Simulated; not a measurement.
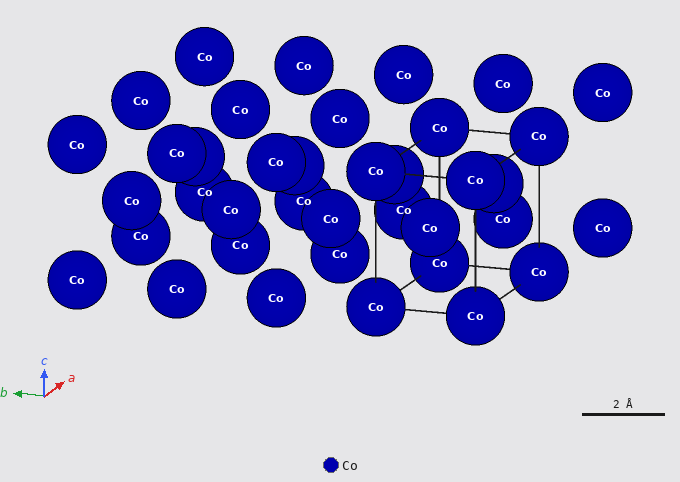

The input geometry (spheres-only view of the cell of the calculation, repeated 2 × 4 × 1, seen at an oblique angle).

# Single-point calculation, with input and output: Co

The run: single-point calculation of Co (P6₃/mmc, 2 atoms in the cell). Method and program: DFT r2SCAN, scalar-relativistic, plane waves, PAW, spin-polarised.

The structure was built on a prototype by a generator; it need not be a known phase. It belongs to a series of runs on one base structure; here: the reference on a denser mesh. Figures and captions count atoms from 1; the log counts them from 0 in places.

The input
```yaml
crystal:
  lattice:
    - [2.4728259672, 0.0, 0.0]
    - [-1.2364129836, 2.1415301067, 0.0]
    - [0.0, 0.0, 4.0165043262]
  atoms:
    - { symbol: Co, position: [0.0, 0.0, 0.0], spin: 2.09 }
    - { symbol: Co, position: [0.3333333333, 0.6666666667, 0.5], spin: 2.09 }
basis:
  ecutwfc: 500
kpoints:
  mp_grid: { grid: [30, 30, 20] }
hamiltonian:
  xc: r2scan
scf:
  occupations: { method: gaussian, width: 0.1 }
output:
  forces: true
  stress: true
  eigenvalues: true
  populations: true
magnetization:
  spin_polarized: true
```

Launched with:
```bash
dft run input.yaml --threads 2 --pin off --max-ram 4096MiB --backend cpu --events-out ev --progress --plain --runs-dir out
```

The program's output
```
Engine: dft, aarch64-unknown-linux-gnu
Pseudopotentials: kind: paw
Pseudopotential: Co, paw, valence charge 17, recommended cutoff 500 eV (meta_gga), Co.paw
Functional definition: r2SCAN
  parameter k0 = 0.174
  parameter k1 = 0.065
  parameter a1 = 4.9479
  exchange = r2scan_x(k0 = k0, k1 = k1, a1 = a1)
  correlation = r2scan_c
Crystal: 2 atoms, lattice volume = 21.270 Å³
Basis set: ecut = 500 eV, 549 PW (Γ), exchange–correlation on 80×80×120 points (64 copies of the dense FFT grid, shifted against one another)
Bands: 24, of which v1, the nominal top of the filled ones, is band 17 counted from 1 (16 counted from 0)
Symmetry: 24 space group operations
Space group: P63/mmc (ITA 194), of the structure as read, at distance tolerance 2.8e-5 Å
Magnetic group: BNS 194.263 (UNI 1493), of the structure as read, at distance tolerance 2.8e-5 Å
k-points: 1001 of 18000
Non-local potential: Co, projectors of the file, l = 0: 3, l = 1: 2, l = 2: 3, l = 3: 1
PAW form: soft (Blöchl's): semilocal exchange-correlation on the pseudo side does not see the compensation charge
PAW frozen core: Co, regenerated for the run's functional (the file was generated under x = pbe(κ = 0.804, μ = 0.2195149727645171), c = pbe(β = 0.06672455060314922))
PAW one-centre angular grid: Co, 590 points (default); XC on 160 Gauss nodes
Initial density: superposition of atomic densities (chi_scale 0.1, normalization cell)
Starting moments: Σ|m| = 4.18 μB on 2 of 2 sites
Initial wavefunctions: pseudopotential atomic-orbital guess
Functional: x = r2scan, c = r2scan; τ floored in thin density (d = 2e-4 eV/Å³)
SCF iter   1: F=—  HF=-10262.160107 eV  |F-HF|=—  |Δ(HF+E_count)|=         —  Δρ=1.04e-1 (↑2.74e-2 ↓1.04e-1)  dr2=2.13e0  dr2_τ=1.72e-2  dr2_m=3.06e-1  M=3.873 μB ∫|m|=4.110 μB  β_m=1.00  ethr=3.10e-3  ⟨swp⟩=5.4  Hψ=179334  notcnv=0
Mixer restart at iter 1: flushing history
preconditioner: auto → none  [metal: Δε(μ)=0.003 eV  Ē_g=11.317 eV  σ=0.100 eV  W_gap=0.02  n_scr=8 (ndim 8)  ℏωp=34.2 eV  f_vac=0.000  D(μ)=1.44/eV (n_scr^D=22)  sad-step TF]
SCF iter   2: F=—  HF=-10261.739141 eV  |F-HF|=—  |Δ(HF+E_count)|=   4.21e-1  Δρ=2.44e-2 (↑9.11e-3 ↓2.44e-2)  dr2=1.47e-1  dr2_τ=1.83e-2  dr2_m=2.39e-2  M=3.770 μB ∫|m|=4.251 μB  β_m=1.00  ethr=3.10e-3  ⟨swp⟩=2.3  Hψ=85085  notcnv=0  defer=3966  κ⁻¹=1.0e0(r=1)
SCF iter   3: F=—  HF=-10262.292890 eV  |F-HF|=—  |Δ(HF+E_count)|=         —  Δρ=9.61e-3 (↑6.47e-3 ↓9.61e-3)  dr2=1.36e-2  dr2_τ=8.59e-4  dr2_m=1.30e-3  M=3.684 μB ∫|m|=4.279 μB  β_m=1.00  ethr=4.33e-4  ⟨swp⟩=2.1  Hψ=66572  notcnv=0  defer=3985
Mixer restart at iter 3: flushing history
SCF iter   4: F=—  HF=-10262.605586 eV  |F-HF|=—  |Δ(HF+E_count)|=   3.13e-1  Δρ=8.60e-3 (↑5.16e-3 ↓8.60e-3)  dr2=1.27e-2  dr2_τ=4.85e-4  dr2_m=9.05e-4  M=3.647 μB ∫|m|=4.258 μB  β_m=1.00  ethr=3.99e-5  ⟨swp⟩=2.5  Hψ=93621  notcnv=0  defer=3936  κ⁻¹=1.0e0(r=1)
SCF iter   5: F=—  HF=-10262.743373 eV  |F-HF|=—  |Δ(HF+E_count)|=   1.38e-1  Δρ=7.60e-3 (↑4.05e-3 ↓7.60e-3)  dr2=1.06e-2  dr2_τ=3.59e-4  dr2_m=8.42e-4  M=3.625 μB ∫|m|=4.242 μB  β_m=1.00  ethr=3.74e-5  ⟨swp⟩=2.0  Hψ=72502  notcnv=0  defer=3942  κ⁻¹=4.9e-2(r=2)
SCF iter   6: F=—  HF=-10263.019467 eV  |F-HF|=—  |Δ(HF+E_count)|=   2.76e-1  Δρ=3.99e-3 (↑1.44e-3 ↓3.99e-3)  dr2=3.78e-3  dr2_τ=1.60e-5  dr2_m=4.31e-4  M=3.539 μB ∫|m|=4.170 μB  β_m=1.00  ethr=3.12e-5  ⟨swp⟩=2.1  Hψ=93005  notcnv=0  defer=3939  κ⁻¹=3.3e-3(r=3)
SCF iter   7: F=—  HF=-10263.055399 eV  |F-HF|=—  |Δ(HF+E_count)|=   3.59e-2  Δρ=4.84e-4 (↑4.84e-4 ↓3.04e-4)  dr2=1.45e-5  dr2_τ=1.54e-6  dr2_m=2.57e-5  M=3.499 μB ∫|m|=4.130 μB  β_m=1.00  ethr=1.11e-5  ⟨swp⟩=2.0  Hψ=99223  notcnv=0  defer=3891  κ⁻¹=2.1e-3(r=4)
SCF iter   8: F=—  HF=-10263.055676 eV  |F-HF|=—  |Δ(HF+E_count)|=   2.77e-4  Δρ=5.48e-4 (↑1.66e-4 ↓5.48e-4)  dr2=6.11e-5  dr2_τ=4.06e-7  dr2_m=1.16e-5  M=3.499 μB ∫|m|=4.130 μB  β_m=1.00  ethr=4.27e-8  ⟨swp⟩=2.0  Hψ=83847  notcnv=0  defer=3891  κ⁻¹=3.7e-4(r=5)
SCF iter   9: F=—  HF=-10263.057990 eV  |F-HF|=—  |Δ(HF+E_count)|=   2.31e-3  Δρ=1.88e-4 (↑1.88e-4 ↓1.53e-4)  dr2=1.25e-6  dr2_τ=1.15e-7  dr2_m=4.32e-6  M=3.490 μB ∫|m|=4.120 μB  β_m=1.00  ethr=4.27e-8  ⟨swp⟩=3.1  Hψ=94051  notcnv=0  defer=3922  κ⁻¹=2.4e-5(r=6)
SCF iter  10: F=—  HF=-10263.058234 eV  |F-HF|=—  |Δ(HF+E_count)|=   2.44e-4  Δρ=9.78e-5 (↑9.78e-5 ↓9.60e-5)  dr2=2.08e-7  dr2_τ=1.42e-8  dr2_m=1.54e-6  M=3.486 μB ∫|m|=4.116 μB  β_m=1.00  ethr=3.69e-9  ⟨swp⟩=2.6  Hψ=92470  notcnv=0  defer=3924  κ⁻¹=9.0e-6(r=7)
SCF iter  11: F=—  HF=-10263.058276 eV  |F-HF|=—  |Δ(HF+E_count)|=   4.21e-5  Δρ=2.74e-5 (↑2.08e-5 ↓2.74e-5)  dr2=5.87e-8  dr2_τ=5.18e-9  dr2_m=1.81e-8  M=3.484 μB ∫|m|=4.113 μB  β_m=1.00  ethr=6.11e-10  ⟨swp⟩=3.0  Hψ=98912  notcnv=0  defer=3924  κ⁻¹=2.2e-6(r=8)
SCF iter  12: F=—  HF=-10263.058277 eV  |F-HF|=—  |Δ(HF+E_count)|=   1.16e-6  Δρ=1.78e-5 (↑1.78e-5 ↓1.10e-5)  dr2=4.40e-8  dr2_τ=1.50e-9  dr2_m=7.96e-9  M=3.484 μB ∫|m|=4.113 μB  β_m=1.00  ethr=1.73e-10  ⟨swp⟩=2.1  Hψ=82946  notcnv=0  defer=3924  κ⁻¹=1.3e-6(r=8)
SCF iter  13: F=—  HF=-10263.058277 eV  |F-HF|=—  |Δ(HF+E_count)|=   4.17e-7  Δρ=9.51e-6 (↑6.50e-6 ↓9.51e-6)  dr2=3.50e-9  dr2_τ=1.05e-10  dr2_m=1.09e-8  M=3.484 μB ∫|m|=4.112 μB  β_m=1.00  ethr=1.30e-10  ⟨swp⟩=2.0  Hψ=79331  notcnv=0  defer=3924  κ⁻¹=1.3e-7(r=8)
SCF iter  14: F=—  HF=-10263.058277 eV  |F-HF|=—  |Δ(HF+E_count)|=   3.82e-7  Δρ=3.12e-6 (↑3.05e-6 ↓3.12e-6)  dr2=7.30e-10  dr2_τ=4.97e-11  dr2_m=9.99e-10  M=3.484 μB ∫|m|=4.112 μB  β_m=1.00  ethr=1.03e-11  ⟨swp⟩=2.5  Hψ=87205  notcnv=0  defer=3924  κ⁻¹=2.0e-8(r=8)
SCF iter  15: F=—  HF=-10263.058277 eV  |F-HF|=—  |Δ(HF+E_count)|=   1.11e-7  Δρ=3.99e-6 (↑8.58e-7 ↓3.99e-6)  dr2=2.27e-9  dr2_τ=1.42e-11  dr2_m=6.89e-10  M=3.484 μB ∫|m|=4.113 μB  β_m=1.00  ethr=2.15e-12  ⟨swp⟩=3.0  Hψ=97493  notcnv=0  defer=3924  κ⁻¹=2.3e-7(r=8)
SCF iter  16: F=-10263.058277 eV  HF=-10263.058277 eV  |F-HF|=3.80e-10  |Δ(HF+E_count)|=   7.12e-9  Δρ=1.64e-6 (↑5.74e-7 ↓1.64e-6)  dr2=5.90e-10  dr2_τ=2.94e-12  dr2_m=7.73e-11  M=3.484 μB ∫|m|=4.113 μB  ethr=2.15e-12  ⟨swp⟩=5.6  Hψ=179524  notcnv=0
SCF 1 converged in 16 iterations: F = -10263.058277 eV  dr2 = 5.90e-10
  greatest PAW one-centre occupation: 1.004 electrons in one spin orbital (limit 2), on the Co atom at site 1 (counted from 0), in its partial waves of l = 1
```

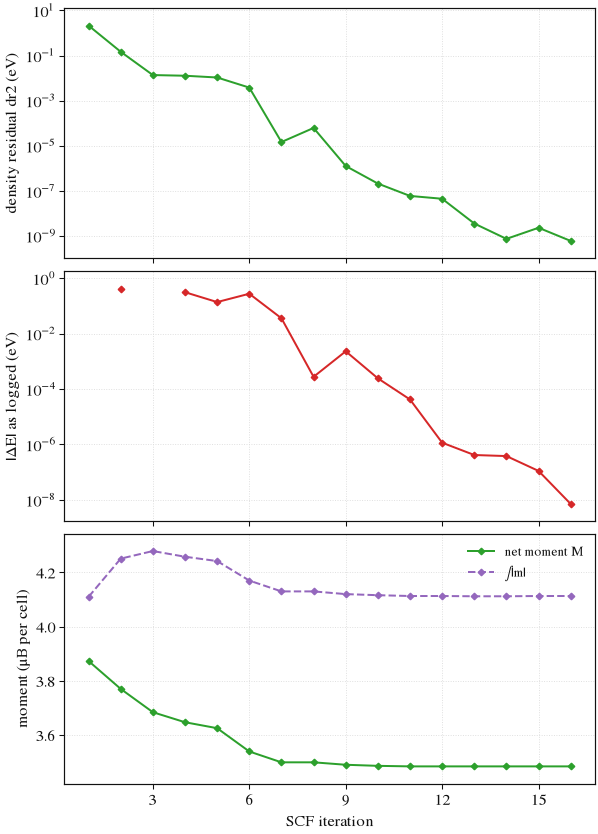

Convergence of the self-consistent field: density residual dr2, size of the energy change and magnetic moment against the SCF iteration. The residual falls unevenly and jumps up by a factor of two or more 2 times on the way down. The net moment goes from 3.9 to 3.5 μB per cell.

```
this state was not tested for a lower state beside it, because the mixer in use, unlike msr1, does not test its closes by its own steps (another_mixer; see scf.mixing.algorithm and scf.lower_state_search)
SCF converged after 16 iterations
Magnetization: 3.4841 μB (18.7420 up, 15.2580 down)
Absolute magnetization: 4.1166 μB (∫|ρ↑−ρ↓|, with the PAW one-centre terms)
Spin contamination: 0.1352 ħ² per cell (⟨S²⟩ above its minimum at these occupations)
Per-site moments (μB) at R_I (Å): [(1.8803362333156832, 1.016405873748424), (1.8803362333156837, 1.016405873748424)]
Free energy (F): -10263.058277 eV
Harris-Foulkes:  -10263.058277 eV  (|F-HF|=3.80e-10)
Internal energy: -10263.050284 eV  (E = F + TS)
E sigma→0 (E₀):  -10263.054281 eV
Entropy (-TS):   -0.007993 eV (-3.996 meV/atom)
Fermi energy:    19.203904 eV
--- Per-component energies (eV) ---
  E_band       = -523.984526
  E_kinetic    = 909.170484
  E_local      = -5610.504105  (includes V_loc(G=0)·N_el)
  E_nonlocal   = 911.949090
  E_hartree    = 2355.499540
  E_xc         = -315.702498
  E_vxc        = -460.544959  (∫ρ·V_xc dr)
  E_paw        = -3047.447735  (= ΣΔE_a)
  E_vpaw       = -1014.543302  (= ΣTr[D̂ρ^β])
  E_aug_tail   = 0.000074  (compensation charges beyond the density's cutoff)
  E_vtau       = 29.491509  (kinetic-family band-sum trace: ∫τ·v_τ [+ j·A + Jᵃ·Aᵃ] dr)
  E_ewald      = -5465.424722
  E_core_change = -0.590412  (= ΣΔE_core)
  E_smearing   = -0.007993  (= −TS)
  E_closure    = -0.000000  (closes the sum)
  Σ components = -10263.058277   (vs F -10263.058277, Δ=0.00e0)
--- Forces (eV/Å), atoms counted from 1 ---
  atom   1  Co    -0.00000000     0.00000000     0.00000000
  atom   2  Co    -0.00000000    -0.00000000     0.00000000
  max |Σ_I F_I| component: 9.25e-18 eV/Å
--- Stress (GPa, compression-positive) ---
       -0.523015       0.000000       0.000000
        0.000000      -0.523015       0.000000
        0.000000       0.000000      -0.158551
  P = ⅓ Tr σ = -0.4015 GPa (-4.015 kbar)
--- Band table (eV; the first three rows and the last of 2002) ---
  k-point 0 ↑: bands = ["-81.1767", "-81.1185", "-43.1324", "-42.8254", "-42.8254", "-42.7866", "-42.7758", "-42.7758", "9.6203", "13.2930", "15.7673", "15.8048", "15.8048", "16.1173", "16.1173", "16.4637", "16.4637", "17.5852", "17.5852", "18.8222", "25.4438", "41.8511", "44.5241", "44.5241"]
  k-point 1 ↑: bands = ["-81.1764", "-81.1189", "-43.1303", "-42.8251", "-42.8251", "-42.7888", "-42.7761", "-42.7761", "9.6468", "13.2909", "15.7607", "15.7965", "15.7965", "16.1101", "16.1101", "16.4811", "16.4811", "17.5839", "17.5839", "18.6986", "25.6156", "41.8428", "44.5477", "44.5477"]
  k-point 2 ↑: bands = ["-81.1753", "-81.1200", "-43.1241", "-42.8242", "-42.8242", "-42.7952", "-42.7771", "-42.7771", "9.7260", "13.2829", "15.7416", "15.7750", "15.7750", "16.0893", "16.0893", "16.5298", "16.5298", "17.5798", "17.5798", "18.3650", "26.0951", "41.8139", "44.3366", "44.6182"]
  k-point 1000 ↓: bands = ["-78.0826", "-78.0826", "-40.0893", "-40.0893", "-40.0068", "-40.0068", "-39.8412", "-39.8412", "16.2658", "16.2658", "16.4660", "16.4660", "17.1428", "17.1428", "19.1337", "19.1337", "20.5173", "20.5173", "25.6329", "25.6329", "27.4198", "27.4198", "30.0067", "30.0067"]
--- Löwdin populations: 2 sites ---
  site symbol       q [e]    m [muB]
     0     Co     16.7616     1.8520
     1     Co     16.7616     1.8520
  spilling = 0.014024 (of n_electrons = 34.000000)
```

File populations.tsv
```
# site	symbol	l	j	q_up	q_dn
# orbitals = lowdin
# n_electrons = 34.000000
# spilling = 0.014024
0	Co	0_3S	-	0.993212	0.993647
0	Co	0_4S	-	0.463398	0.516020
0	Co	1_3P	-	2.998794	2.998756
0	Co	2_3D	-	4.851417	2.946355
1	Co	0_3S	-	0.993212	0.993647
1	Co	0_4S	-	0.463398	0.516020
1	Co	1_3P	-	2.998794	2.998756
1	Co	2_3D	-	4.851417	2.946355
```

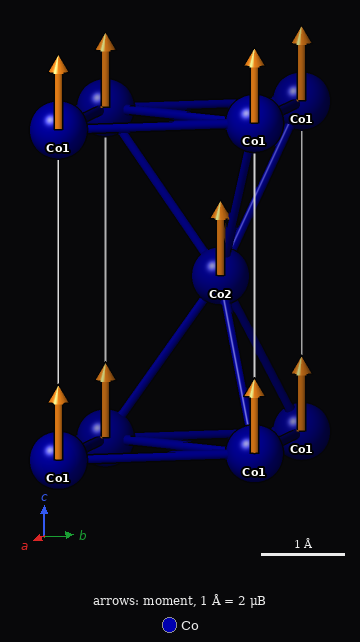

Magnetic moments of the sites as orange arrows (ball-and-stick view of the cell of the calculation, seen slightly off an axis; atoms are numbered from 1 in the order of the input); small moments hardly show. The run is collinear, so the axis drawn is arbitrary. Site moments: Co1, Co2 (1.88 μB). They are counted near the atoms and needn't add up to the moment of the cell.

Summary

| quantity | value |
| --- | --- |
| outcome | converged |
| space group (tolerance 0.01 Å) | P6₃/mmc (194) |
| electrons treated | 34 |
| free energy | −10263.0583 eV |
| Fermi energy | 19.204 eV |
| gap on the k-point mesh | none (metallic) |
| net moment of the cell | 3.48 μB |
| integrated absolute moment | 4.12 μB |
| pressure | −0.40 GPa |
| largest force (length of the vector) | under 0.001 eV/Å |
| hardware | 2 threads of Arm Neoverse V2, 24 GiB of memory available, shared host |
| wall time | 1.8 min (CPU time 3.5 min) |
| peak memory | 1.2 GiB |

Notes

The electronic state found may not be the lowest one. The program warns: the state was not tested for a lower one.
